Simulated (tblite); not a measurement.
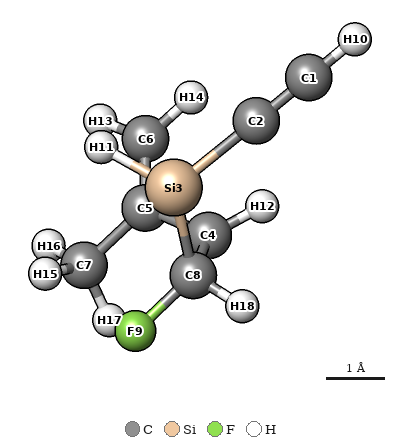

**Figure 1.** The structure as given in the input (ball-and-stick view, seen at a tilt; atoms are numbered from 1 in the order of the input). Bond lengths as drawn: C–C 1.21 to 1.51 Å, C–F 1.40 Å, C–H 1.06 to 1.10 Å, C–Si 1.77 to 1.88 Å and H–Si 1.49 Å.

**Geometry relaxation of C7H9FSi (part 1 of 4)**

C7H9FSi, computed with GFN2-xTB geometry optimisation, gas phase (tblite 0.8.0).

It belongs to a series of runs on one base structure; here: H on C replaced by isopropenyl.

**Input**
```
{"job": {"kind": "relax", "xc": "GFN2-xTB", "basis": "xTB"}, "charge": 0, "multiplicity": 1}
C      3.892600     0.673700     0.353000
C      2.906300    -0.023200     0.345300
Si     1.387900    -1.130200     0.356500
C     -0.051200     0.145300    -0.940700
C     -1.156400     0.488000     0.011500
C     -1.106600     1.540700     0.838400
C     -2.419500    -0.323000    -0.100100
C      0.434400    -1.234700    -1.125500
F     -0.547200    -2.230600    -1.204800
H      4.741000     1.304300     0.358500
H      0.670900    -1.132300     1.660300
H      0.627900     0.943400    -1.176900
H     -1.940900     1.802100     1.495600
H     -0.216900     2.173000     0.894800
H     -2.275800    -1.310700     0.340700
H     -3.259500     0.146700     0.442800
H     -2.716600    -0.438700    -1.140600
H      1.020700    -1.387600    -2.027300
```

The first line tells a small driver script what to run in tblite; the rest is the geometry in Å.

Run on 1 CPU thread, shared host.

Run as:
```bash
OMP_NUM_THREADS=1 python <driver script> task.json out
```

**Output**
```
step      E/eV     max force
  0    -702.80694    4.771
  1    -703.19158    1.333
  2    -703.24170    2.186
  3    -703.29499    1.107
  4    -703.33651    0.759
  5    -703.42701    1.066
  6    -703.49795    1.667
  7    -703.57366    1.268
  8    -703.65144    1.073
  9    -703.71518    0.884
 10    -703.74078    0.573
 11    -703.77032    0.411
 12    -703.79708    0.416
 13    -703.81001    0.444
 14    -703.82618    0.300
 15    -703.83485    0.266
 16    -703.84606    0.289
 17    -703.85999    0.342
 18    -703.87522    0.270
 19    -703.88505    0.226
 20    -703.89061    0.155
 21    -703.89427    0.156
 22    -703.89807    0.144
 23    -703.90267    0.166
 24    -703.90795    0.195
 25    -703.91394    0.210
 26    -703.92132    0.267
 27    -703.93067    0.294
 28    -703.94176    0.305
 29    -703.95293    0.253
 30    -703.96160    0.241
 31    -703.96664    0.173
 32    -703.96909    0.128
 33    -703.97057    0.120
 34    -703.97230    0.130
 35    -703.97484    0.141
 36    -703.97763    0.086
 37    -703.97887    0.082
 38    -703.97997    0.065
 39    -703.98100    0.073
 40    -703.98221    0.083
 41    -703.98321    0.076
 42    -703.98406    0.070
 43    -703.98497    0.082
 44    -703.98611    0.083
 45    -703.98721    0.081
 46    -703.98805    0.062
 47    -703.98882    0.059
 48    -703.98989    0.082
 49    -703.99153    0.109
 50    -703.99353    0.118
 51    -703.99532    0.091
 52    -703.99687    0.094
 53    -703.99860    0.108
 54    -704.00073    0.114
 55    -704.00296    0.105
 56    -704.00488    0.116
 57    -704.00658    0.118
 58    -704.00863    0.113
 59    -704.01108    0.198
 60    -704.01348    0.128
 61    -704.01503    0.105
 62    -704.01601    0.074
 63    -704.01677    0.075
 64    -704.01809    0.088
 65    -704.01928    0.094
 66    -704.02022    0.083
 67    -704.02088    0.056
 68    -704.02138    0.057
 69    -704.02171    0.038
 70    -704.02200    0.060
 71    -704.02229    0.053
 72    -704.02275    0.048
 73    -704.02326    0.054
 74    -704.02369    0.040
 75    -704.02395    0.041
 76    -704.02419    0.042
 77    -704.02456    0.046
 78    -704.02510    0.055
 79    -704.02571    0.050
 80    -704.02627    0.057
 81    -704.02685    0.061
 82    -704.02760    0.056
 83    -704.02859    0.081
 84    -704.02981    0.080
 85    -704.03120    0.121
 86    -704.03306    0.164
 87    -704.03556    0.194
 88    -704.03858    0.128
 89    -704.04029    0.278
 90    -704.04430    0.202
 91    -704.04696    0.280
 92    -704.05006    0.160
 93    -704.05169    0.444
 94    -704.05426    0.409
 95    -704.05730    0.152
 96    -704.05939    0.114
 97    -704.06148    0.115
 98    -704.06326    0.093
 99    -704.06517    0.093
100    -704.06597    0.146
101    -704.06716    0.076
102    -704.06780    0.062
103    -704.06830    0.066
104    -704.06875    0.054
105    -704.06920    0.071
106    -704.06973    0.062
107    -704.07039    0.064
108    -704.07121    0.090
109    -704.07221    0.082
110    -704.07335    0.104
111    -704.07455    0.090
112    -704.07570    0.090
113    -704.07677    0.091
114    -704.07772    0.070
115    -704.07876    0.071
116    -704.07978    0.075
117    -704.08076    0.081
118    -704.08170    0.078
119    -704.08269    0.074
120    -704.08391    0.084
121    -704.08495    0.073
122    -704.08579    0.066
123    -704.08642    0.065
124    -704.08703    0.070
125    -704.08756    0.086
126    -704.08829    0.069
127    -704.08901    0.055
128    -704.09014    0.082
129    -704.09071    0.081
130    -704.09197    0.071
131    -704.09269    0.056
132    -704.09309    0.078
133    -704.09346    0.058
134    -704.09378    0.045
135    -704.09417    0.063
136    -704.09437    0.050
137    -704.09463    0.048
138    -704.09502    0.045
139    -704.09521    0.060
140    -704.09542    0.044
141    -704.09570    0.053
142    -704.09588    0.052
143    -704.09629    0.054
144    -704.09664    0.059
145    -704.09683    0.029
146    -704.09697    0.042
147    -704.09709    0.039
148    -704.09734    0.040
149    -704.09758    0.041
150    -704.09804    0.051
151    -704.09844    0.063
152    -704.09562    0.245
153    -704.09889    0.043
154    -704.09911    0.037
155    -704.09954    0.039
156    -704.09966    0.034
157    -704.09979    0.032
158    -704.10001    0.037
159    -704.10021    0.042
160    -704.10044    0.040
161    -704.10067    0.028
162    -704.10083    0.016
163    -704.10086    0.027
164    -704.10090    0.015
165    -704.10095    0.010
166    -704.10097    0.010
```

**Trajectory as extended XYZ (Å, eV, eV/Å), 45 of the 167 frames kept, from step=0 to step=166**
```
18
Properties=species:S:1:pos:R:3:forces:R:3 step=0 energy=-702.80694
C     3.8926    0.6737    0.3530   -0.1560  -0.1000  -0.0040
C     2.9063   -0.0232    0.3453   -0.5980  -0.4960  -0.1140
Si    1.3879   -1.1302    0.3565    2.2680   1.1190   4.0450
C    -0.0512    0.1453   -0.9407   -0.6380  -0.0340   2.1860
C    -1.1564    0.4880    0.0115    0.4220   0.0290  -1.0270
C    -1.1066    1.5407    0.8384    0.2070   0.2560  -0.0150
C    -2.4195   -0.3230   -0.1001   -0.2790  -0.0260   0.4770
C     0.4344   -1.2347   -1.1255   -2.4520  -0.5080  -3.8880
F    -0.5472   -2.2306   -1.2048    0.2960   0.3370   0.2320
H     4.7410    1.3043    0.3585   -0.1510  -0.1330   0.0040
H     0.6709   -1.1323    1.6603    0.3200  -0.0260  -0.5260
H     0.6279    0.9434   -1.1769    0.0270  -0.0270  -0.2780
H    -1.9409    1.8021    1.4956    0.4340  -0.1140  -0.4260
H    -0.2169    2.1730    0.8948   -0.3980  -0.2880   0.0550
H    -2.2758   -1.3107    0.3407   -0.0150  -0.0500  -0.1540
H    -3.2595    0.1467    0.4428    0.4760  -0.0790  -0.2220
H    -2.7166   -0.4387   -1.1406    0.1010  -0.0740   0.0290
H     1.0207   -1.3876   -2.0273    0.1350   0.2150  -0.3730
18
Properties=species:S:1:pos:R:3:forces:R:3 step=4 energy=-703.33651
C     3.8858    0.6696    0.3539   -0.3250  -0.2340   0.0090
C     2.8977   -0.0249    0.3421    0.1670   0.2080   0.0000
Si    1.4260   -1.0975    0.4341   -0.5300   0.1120  -0.4410
C    -0.0291    0.1298   -0.8283    0.4950  -0.1810   0.5460
C    -1.1662    0.4981   -0.0176    0.0480   0.0750   0.2400
C    -1.1010    1.5428    0.8224   -0.0730  -0.0440  -0.2010
C    -2.4174   -0.3270   -0.0922   -0.0550  -0.0820  -0.0330
C     0.3771   -1.2150   -1.2011    0.4320  -0.4420  -0.0440
F    -0.5505   -2.2268   -1.1962    0.0490   0.2010  -0.0290
H     4.7276    1.2912    0.3564    0.1790   0.0900  -0.0320
H     0.6733   -1.1312    1.6618   -0.0490  -0.0010   0.1500
H     0.6120    0.9201   -1.1874   -0.0630  -0.0380  -0.0780
H    -1.9191    1.7964    1.4681   -0.1530   0.0920  -0.0520
H    -0.2285    2.1629    0.8989    0.1520   0.0160  -0.0130
H    -2.2753   -1.3184    0.3332    0.0590  -0.0530  -0.0240
H    -3.2381    0.1506    0.4383    0.0730   0.0580   0.0400
H    -2.7107   -0.4453   -1.1327   -0.0140  -0.0960  -0.0580
H     1.0276   -1.3689   -2.0720   -0.3920   0.3180   0.0200
18
Properties=species:S:1:pos:R:3:forces:R:3 step=8 energy=-703.65144
C     3.8759    0.6620    0.3563    0.1370   0.0880  -0.0140
C     2.8856   -0.0223    0.3401    0.1020  -0.2370   0.0040
Si    1.3465   -1.0199    0.4076   -0.1340   0.9950   0.3780
C     0.0974    0.0935   -0.6550    0.0070  -0.4260   0.1300
C    -1.1596    0.4922   -0.0008    0.1250  -0.3210   0.1470
C    -1.1100    1.5559    0.7924   -0.0720   0.2290   0.3450
C    -2.4114   -0.3386   -0.0975    0.2160   0.0830  -0.0030
C     0.4128   -1.2601   -1.2129   -0.1160  -0.0590   0.0190
F    -0.5614   -2.2087   -1.2046   -0.1730  -0.2570  -0.2520
H     4.7305    1.2829    0.3488   -0.1280  -0.1110  -0.0030
H     0.6712   -1.1408    1.6881    0.1610  -0.3550  -0.0820
H     0.5753    0.8798   -1.2034    0.1390   0.3100  -0.2080
H    -1.9341    1.8160    1.4318   -0.1440   0.2360  -0.1680
H    -0.2152    2.1520    0.8978   -0.0860  -0.0980  -0.0350
H    -2.2634   -1.3333    0.3242    0.0160   0.0720   0.0100
H    -3.2129    0.1630    0.4433    0.0130  -0.1010  -0.0540
H    -2.7092   -0.4682   -1.1367    0.0240   0.0150  -0.0180
H     0.9733   -1.2991   -2.1376   -0.0870  -0.0630  -0.1960
18
Properties=species:S:1:pos:R:3:forces:R:3 step=11 energy=-703.77032
C     3.8812    0.6638    0.3553    0.0730   0.0260   0.0040
C     2.9081   -0.0412    0.3414    0.2420  -0.0870   0.0160
Si    1.3232   -0.9239    0.4339   -0.2980   0.1200  -0.2160
C     0.1038    0.0873   -0.6570   -0.0590   0.1450   0.2000
C    -1.1426    0.4795    0.0331   -0.2280  -0.0310  -0.2820
C    -1.1177    1.5573    0.8074   -0.0060   0.1470   0.2110
C    -2.3958   -0.3356   -0.0991   -0.0420  -0.0640   0.0460
C     0.4166   -1.2859   -1.2052    0.0020   0.0540  -0.0220
F    -0.5750   -2.2290   -1.2337    0.0740  -0.0220  -0.0570
H     4.7286    1.2774    0.3471    0.2080   0.0930  -0.0200
H     0.6855   -1.1861    1.6933    0.0370  -0.3430   0.2240
H     0.5740    0.8904   -1.2134   -0.1570  -0.0380  -0.1210
H    -1.9602    1.8484    1.4143    0.0270   0.1110  -0.1970
H    -0.2175    2.1451    0.8958   -0.0690   0.0130   0.0830
H    -2.2593   -1.3282    0.3249    0.0350  -0.0670   0.0040
H    -3.2085    0.1531    0.4377    0.0380  -0.0260  -0.0350
H    -2.7038   -0.4680   -1.1388    0.1910   0.0720   0.0650
H     0.9506   -1.2981   -2.1553   -0.0700  -0.1050   0.0990
18
Properties=species:S:1:pos:R:3:forces:R:3 step=15 energy=-703.83485
C     3.9014    0.6703    0.3552   -0.0030  -0.0890   0.0010
C     2.9520   -0.0735    0.3479   -0.0130   0.0690   0.0480
Si    1.2931   -0.8639    0.4465    0.2520  -0.0750   0.0410
C     0.0837    0.1071   -0.6524    0.0250  -0.0220  -0.0440
C    -1.1667    0.4989    0.0270    0.0370  -0.0280   0.0950
C    -1.1257    1.5600    0.8247   -0.0940   0.1660  -0.1010
C    -2.3943   -0.3439   -0.0930   -0.0260   0.0600  -0.0350
C     0.4074   -1.2807   -1.1968    0.0400  -0.0460   0.0160
F    -0.5702   -2.2425   -1.2551   -0.0190   0.0630   0.1300
H     4.7602    1.2841    0.3421   -0.0710  -0.1370  -0.0170
H     0.7137   -1.2747    1.7162    0.1650  -0.1270  -0.1520
H     0.5391    0.8937   -1.2427   -0.1530   0.0360  -0.0920
H    -1.9820    1.8929    1.3778   -0.1000   0.0740   0.0310
H    -0.2275    2.1477    0.9129   -0.0090   0.0260   0.0560
H    -2.2483   -1.3394    0.3266    0.0550   0.0560  -0.0280
H    -3.2097    0.1433    0.4331   -0.1100  -0.0560   0.0230
H    -2.6687   -0.4588   -1.1383   -0.0180  -0.0710  -0.0780
H     0.9337   -1.3143   -2.1502    0.0410   0.1010   0.1070
18
Properties=species:S:1:pos:R:3:forces:R:3 step=19 energy=-703.88505
C     3.9285    0.6523    0.3563    0.0220  -0.0630   0.0020
C     2.9790   -0.0882    0.3681    0.0220   0.0780  -0.0180
Si    1.3171   -0.8490    0.4506   -0.0780   0.0040  -0.0970
C     0.0776    0.1195   -0.6388   -0.0720   0.0870   0.0940
C    -1.1831    0.5209    0.0392   -0.0250  -0.0720   0.0860
C    -1.1617    1.6074    0.8061   -0.0030  -0.0390   0.0760
C    -2.4042   -0.3385   -0.0980    0.0980   0.0400  -0.0260
C     0.4101   -1.2753   -1.1678    0.0060  -0.0020  -0.0530
F    -0.5684   -2.2347   -1.2259   -0.0090  -0.0440   0.0970
H     4.7871    1.2570    0.3314    0.0970  -0.0240  -0.0050
H     0.7969   -1.3986    1.6872    0.0680  -0.0290  -0.0410
H     0.4511    0.9009   -1.2981    0.0440  -0.0630   0.1390
H    -2.0267    1.9541    1.3486    0.0420  -0.0200  -0.1060
H    -0.2451    2.1625    0.9476   -0.1490   0.0380  -0.0760
H    -2.2213   -1.3327    0.3182   -0.0250   0.1360  -0.0250
H    -3.2443    0.1164    0.4314    0.0850  -0.1030  -0.1820
H    -2.6404   -0.4702   -1.1559   -0.1100   0.0170   0.1220
H     0.9390   -1.2974   -2.1186   -0.0110   0.0580   0.0150
18
Properties=species:S:1:pos:R:3:forces:R:3 step=23 energy=-703.90267
C     3.9493    0.6389    0.3563    0.0610   0.0000  -0.0120
C     2.9839   -0.0804    0.3699    0.0070   0.0540  -0.0400
Si    1.3205   -0.8430    0.4421    0.1220  -0.0040   0.0770
C     0.0685    0.1242   -0.6202    0.0390  -0.0620  -0.0320
C    -1.1879    0.5221    0.0540   -0.0310   0.0430  -0.0610
C    -1.1752    1.6123    0.8113   -0.0270   0.0220  -0.0020
C    -2.3967   -0.3343   -0.1039   -0.1170  -0.0730   0.0090
C     0.4042   -1.2691   -1.1630   -0.0150   0.0010   0.0000
F    -0.5655   -2.2390   -1.1985    0.0420  -0.0190   0.0060
H     4.8133    1.2392    0.3272    0.0360  -0.0750   0.0080
H     0.8381   -1.4432    1.6685    0.0290  -0.0150  -0.0020
H     0.4348    0.8968   -1.2873    0.1010   0.0670   0.0900
H    -2.0454    1.9728    1.3245   -0.1200   0.0010   0.0270
H    -0.2713    2.1805    0.9438    0.0260   0.0790  -0.0250
H    -2.2138   -1.3188    0.3155    0.0170  -0.1320   0.0430
H    -3.2498    0.0980    0.4048   -0.1020   0.1060   0.0770
H    -2.6505   -0.4711   -1.1512    0.0400   0.0010  -0.1220
H     0.9348   -1.2795   -2.1121   -0.1070   0.0070  -0.0420
18
Properties=species:S:1:pos:R:3:forces:R:3 step=26 energy=-703.92132
C     3.9914    0.6193    0.3536   -0.0830  -0.0570  -0.0210
C     2.9953   -0.0587    0.3631    0.1410   0.0900  -0.0490
Si    1.3401   -0.8385    0.4398    0.0910   0.0160   0.0360
C     0.0595    0.1223   -0.5947   -0.0470   0.1580   0.0500
C    -1.2044    0.5330    0.0580   -0.1060  -0.0880   0.0470
C    -1.2009    1.6225    0.8192   -0.1200   0.1680  -0.1690
C    -2.4080   -0.3422   -0.1097   -0.0330   0.0520   0.0130
C     0.3940   -1.2566   -1.1533    0.1920  -0.1070  -0.0500
F    -0.5506   -2.2497   -1.1573   -0.0010  -0.0010  -0.0310
H     4.8671    1.2022    0.3229    0.0310  -0.0720   0.0140
H     0.9035   -1.5109    1.6430   -0.0030  -0.0030   0.0480
H     0.4334    0.9027   -1.2499    0.1200   0.0400   0.0630
H    -2.0929    1.9976    1.2928    0.0360  -0.0760   0.0210
H    -0.3084    2.2221    0.9326   -0.0980  -0.0860   0.0150
H    -2.2026   -1.3250    0.3194   -0.1290   0.0700  -0.0770
H    -3.2762    0.0918    0.3801    0.0250  -0.0100   0.0980
H    -2.6549   -0.4709   -1.1649    0.1350  -0.0640   0.0450
H     0.9060   -1.2547   -2.1132   -0.1510  -0.0290  -0.0500
18
Properties=species:S:1:pos:R:3:forces:R:3 step=30 energy=-703.96160
C     4.0741    0.5816    0.3411    0.0640   0.0580  -0.0240
C     3.0225   -0.0014    0.3301   -0.0390  -0.1720   0.0090
Si    1.3911   -0.8298    0.4419   -0.1110  -0.0030  -0.0220
C     0.0506    0.1271   -0.5216    0.0300  -0.1100  -0.0540
C    -1.2452    0.5386    0.0755    0.1540   0.0590  -0.0340
C    -1.2830    1.6674    0.7790   -0.0590  -0.0850  -0.1080
C    -2.4372   -0.3469   -0.1167    0.1130   0.0430   0.0230
C     0.4096   -1.2415   -1.1381   -0.1180   0.2070   0.0390
F    -0.5116   -2.2634   -1.0808    0.0930   0.1260   0.0270
H     4.9844    1.1063    0.3195    0.0470  -0.0030  -0.0030
H     1.0256   -1.6175    1.6033    0.0470   0.0470  -0.0070
H     0.4804    0.9201   -1.1338   -0.0600  -0.0410   0.0600
H    -2.1856    2.0186    1.2431   -0.0710   0.0260   0.0030
H    -0.4062    2.2842    0.9028   -0.0530  -0.0620   0.0060
H    -2.2249   -1.3266    0.3102   -0.1560   0.0070   0.0140
H    -3.3182    0.0840    0.3572    0.0710  -0.0800  -0.0150
H    -2.6379   -0.4882   -1.1805    0.0250   0.0100   0.0760
H     0.8025   -1.2064   -2.1505    0.0240  -0.0270   0.0090
```

Cost: the GFN2-xTB geometry optimisation behind this (18 atoms in its input) needed 2.5 s of wall time on one thread of Arm Neoverse N1, with a peak memory of 0.18 GiB. The machine was shared with other jobs, which can slow a run.
